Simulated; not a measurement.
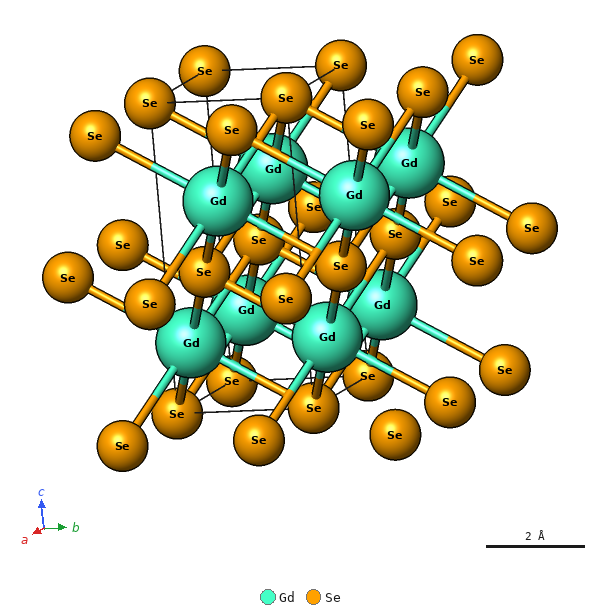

The structure (ball-and-stick view of the reduced cell, repeated 2 × 2 × 1, seen slightly off an axis; bonded neighbours outside the cell are drawn too).

## Single-point calculation of GdSe

- system: GdSe (Fm-3m, 4 atoms in the cell)
- method: DFT PBEsol+U, scalar-relativistic, plane waves, PAW, Ueff = 6 eV on Gd f

The run did not end well. It belongs to a series of runs on one base structure; here: exchange couplings, spin waves and anisotropy by the force theorem.

**The input**
```yaml
crystal:
  lattice:
    - [0.0, 2.8855003553, 2.8855003553]
    - [2.8855003553, 0.0, 2.8855003553]
    - [5.7710007106, 5.7710007106, 0.0]
  atoms:
    - { symbol: Gd, position: [0.5, 0.5, 0.25], spin: 7.82 }
    - { symbol: Se, position: [0.0, 0.0, 0.0] }
    - { symbol: Gd, position: [0.5, 0.5, 0.75], spin: -7.82 }
    - { symbol: Se, position: [0.0, 0.0, 0.5] }
basis:
  ecutwfc: 420
  ecutrho_ratio: 4
kpoints:
  mp_grid: { grid: [10, 10, 10] }
  band_path:
    path:
      - [[0.0, 0.0, 0.0], [0.5, 0.0, 1.0], [0.625, 0.25, 1.25]]
      - [[0.375, 0.375, 1.5], [0.0, 0.0, 0.0], [0.5, 0.5, 1.0], [0.5, 0.25, 1.5], [0.5, 0.0, 1.0]]
    npoints: 6
hamiltonian:
  xc: pbesol
  hubbard: { sites: [{ species: Gd, l: f, u_eff: 6.0 }] }
scf:
  occupations: { method: gaussian, width: 0.05 }
  lower_state_search: "off"
output:
  forces: true
  stress: true
  eigenvalues: true
  populations: true
  hubbard: { sites: [{ species: Gd, l: f }] }
  eigenstates:
    nscf_kmesh: { grid: [10, 10, 10] }
    top_band: c72
    exchange_couplings: { magnetic: [{ site: 0 }, { site: 2 }] }
    magnetocrystalline_anisotropy: {}
magnetization:
  spin_polarized: true
checkpoint:
  read: start.run
  write: ck
  compress: false
  write_wavefunctions: false
  write_every: 100000
```

Hardware: 4 threads of Intel Xeon @ 2.50GHz (Skylake/Cascade Lake), 189 GiB of memory available, shared host.

Run as:
```bash
dft run input.yaml --threads 4 --pin off --max-ram 9216MiB --backend cpu --events-out ev --progress --plain --runs-dir out
```

**Log**
```
Warning: checkpoint.read: spin seed differs: saved 062105b067e6…, current 8daf7ef26b9e…; the loaded state replaces the seed-built initial guess (but the starting_ns of a DFT+U solve that opens without the state's occupation matrices), so the run may converge into the producing seed's basin, or, where the symmetry group that follows from this deck's starting moments and starting_ns does not hold the saved magnetisation, lose that magnetisation at its first build. Where atoms have moved since the state was saved, this difference can also decide whether moments are moved with them. A self-consistent run of this deck without the state starts from its starting moments and, under a DFT+U term, its starting_ns
Gd: projections on atomic orbitals take those of the free atom [Kr 4d10] 4f7 5s2 5p6 5d1 6s2, of charge +0.00 (hamiltonian.pseudopotentials.projection_atoms); the dataset's partial waves leave at most 2.5e-4 of an orbital's norm unspanned inside its sphere
Se: projections on atomic orbitals take those of the free atom [Ar] 3d10 4s2 4p4, of charge +0.00 (hamiltonian.pseudopotentials.projection_atoms); the dataset's partial waves leave at most 2.3e-6 of an orbital's norm unspanned inside its sphere
Engine: dft, x86_64-unknown-linux-gnu
Pseudopotentials: kind: paw
Pseudopotential: Gd, paw, valence charge 18, recommended cutoff 420 eV (normal), Gd.paw
Pseudopotential: Se, paw, valence charge 16, recommended cutoff 420 eV (normal), Se.paw
Functional definition: PBEsol
  exchange = pbesol_x
  correlation = pbesol_c
Crystal: 4 atoms, lattice volume = 96.100 Å³
Basis set: ecut = 420 eV, 1901 PW (Γ), exchange–correlation on 60×60×120 points (8 copies of the dense FFT grid, shifted against one another)
Bands: 51, of which v1, the nominal top of the filled ones, is band 34 counted from 1 (33 counted from 0)
Symmetry: 12 space group operations
Space group: R-3m (ITA 166), of the structure as read, at distance tolerance 4.6e-5 Å
Magnetic group: BNS 166.102 (UNI 1332), of the structure as read, at distance tolerance 4.6e-5 Å
k-points: 116 of 1000
Non-local potential: Gd, projectors of the file, l = 0: 3, l = 1: 2, l = 2: 2, l = 3: 3
Non-local potential: Se, projectors of the file, l = 0: 2, l = 1: 2, l = 2: 3, l = 3: 1
PAW form: soft (Blöchl's): semilocal exchange-correlation on the pseudo side does not see the compensation charge
PAW frozen core: Gd, regenerated for the run's functional, and the local potential with it (the file was generated under x = pbe(κ = 0.804, μ = 0.2195149727645171), c = pbe(β = 0.06672455060314922))
PAW frozen core: Se, regenerated for the run's functional, and the local potential with it (the file was generated under x = pbe(κ = 0.804, μ = 0.2195149727645171), c = pbe(β = 0.06672455060314922))
PAW one-centre angular grid: Gd, 590 points (default); XC on 64 Gauss nodes
PAW one-centre angular grid: Se, 590 points (default); XC on 64 Gauss nodes
Initial density: read from a saved state, or passed on in memory by an earlier SCF of this step, an earlier step, the calling program or the single point that the run made first
Stability of the state it starts from, as read at its close in the collinear treatment: not read negative (Ritz values of 1 − χ₀K, real part plus size of imaginary part, from 1.0 to 1.2, by its mixing steps under the symmetry group of the SCF that read it); its run was given moments
Starting moments: Σ|m| = 15.64 μB on 2 of 4 sites; this step starts from the density that it was given
Initial wavefunctions: pseudopotential atomic-orbital guess
Functional: x = pbesol(κ = 0.804, μ = 0.12345679012345678), c = pbesol(β = 0.046)
the translation (0, 0, 0.5) carries every atom to within crystal.symmetry.tolerance of an atom of its element with the starting moment reversed, but both spin channels are solved: the run starts from a saved state that isn't shown to keep it, or this solve from the single point that its walk made first
iter 1 solved again at ethr=1.33e-7 eV; its pass at ethr=3.10e-3 eV (dr2=9.06e-5 eV) is discarded
SCF iter   1: F=—  HF=-29311.489077 eV  |F-HF|=—  |Δ(HF+E_count)|=         —  Δρ=1.63e-4 (↑1.63e-4 ↓1.63e-4)  dr2=9.62e-5  dr2_m=3.12e-6  M=-0.000 μB ∫|m|=14.738 μB  β_m=0.30  ethr=1.33e-7  ⟨swp⟩=3.0  Hψ=76797  notcnv=0
preconditioner: auto → Kerker (q_TF=auto, 2.575 Å⁻¹)  [metal: Δε(μ)=0.004 eV  Ē_g=14.230 eV  σ=0.050 eV  W_gap=0.04  n_scr=28 (ndim 8)  ℏωp=25.1 eV  f_vac=0.000  D(μ)=2.31/eV (n_scr^D=16)]
spin=Collinear: Kerker preconditioning applied to the charge; magnetization (m = ρ↑ − ρ↓) channel mixes plain (no charge-response kernel on spin).
SCF iter   2: F=—  HF=-29311.489076 eV  |F-HF|=—  |Δ(HF+E_count)|=   5.73e-7  Δρ=1.24e-4 (↑1.24e-4 ↓1.24e-4)  dr2=5.76e-5  dr2_m=2.00e-6  M=-0.000 μB ∫|m|=14.737 μB  β_m=0.65  ethr=1.33e-7  ⟨swp⟩=1.0  Hψ=11832  notcnv=0
SCF iter   3: F=—  HF=-29311.489082 eV  |F-HF|=—  |Δ(HF+E_count)|=   5.97e-6  Δρ=2.74e-5 (↑2.74e-5 ↓2.74e-5)  dr2=2.65e-6  dr2_m=7.01e-8  M=-0.000 μB ∫|m|=14.735 μB  β_m=0.64  ethr=8.46e-8  ⟨swp⟩=2.0  Hψ=13786  notcnv=0
SCF iter   4: F=—  HF=-29311.489083 eV  |F-HF|=—  |Δ(HF+E_count)|=   5.29e-7  Δρ=1.35e-5 (↑1.35e-5 ↓1.35e-5)  dr2=7.30e-7  dr2_m=1.36e-8  M=-0.000 μB ∫|m|=14.734 μB  β_m=0.82  ethr=3.90e-9  ⟨swp⟩=2.2  Hψ=19302  notcnv=0
SCF iter   5: F=-29311.489083 eV  HF=-29311.489083 eV  |F-HF|=5.52e-8  |Δ(HF+E_count)|=   1.22e-7  Δρ=3.24e-6 (↑3.24e-6 ↓3.22e-6)  dr2=4.47e-8  dr2_m=1.35e-9  M=-0.000 μB ∫|m|=14.734 μB  ethr=1.47e-10  ⟨swp⟩=4.7  Hψ=53583  notcnv=0
SCF 1 converged in 5 iterations: F = -29311.489083 eV  dr2 = 4.47e-8
  greatest PAW one-centre occupation: 1.000 electrons in one spin orbital (limit 2), on the Se atom at site 3 (counted from 0), in its partial waves of l = 2
```

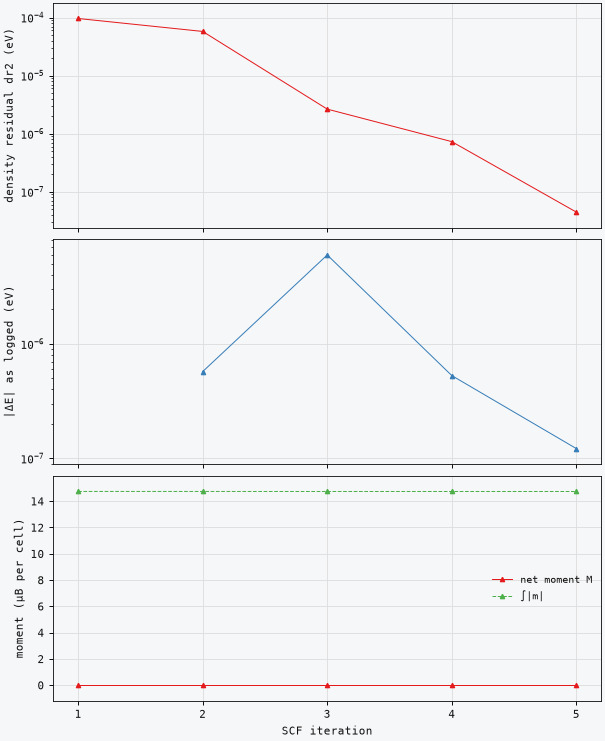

Convergence of the self-consistent field: density residual dr2, size of the energy change and magnetic moment against the SCF iteration. The run ended after 5 iterations. The net moment stays at 0.0 μB per cell.

```
NSCF: frozen V_eff on 38 k-points
the translation (0, 0, 0.5) carries every atom to within crystal.symmetry.tolerance of an atom of its element with the starting moment reversed, but both spin channels are solved: the SCF whose density it solves on was not solved under it
NSCF: frozen V_eff on 116 k-points
Magnetocrystalline anisotropy: 0 of 116 k-points coupled
```

**What the run reported**

- outcome: stopped at the time limit
- space group (tolerance 0.01 Å): Fm-3m (225)
- wall time: 15 min (CPU time 19 min)
- peak memory: 2 GiB

The run was cut off by its time limit, so the output is incomplete.
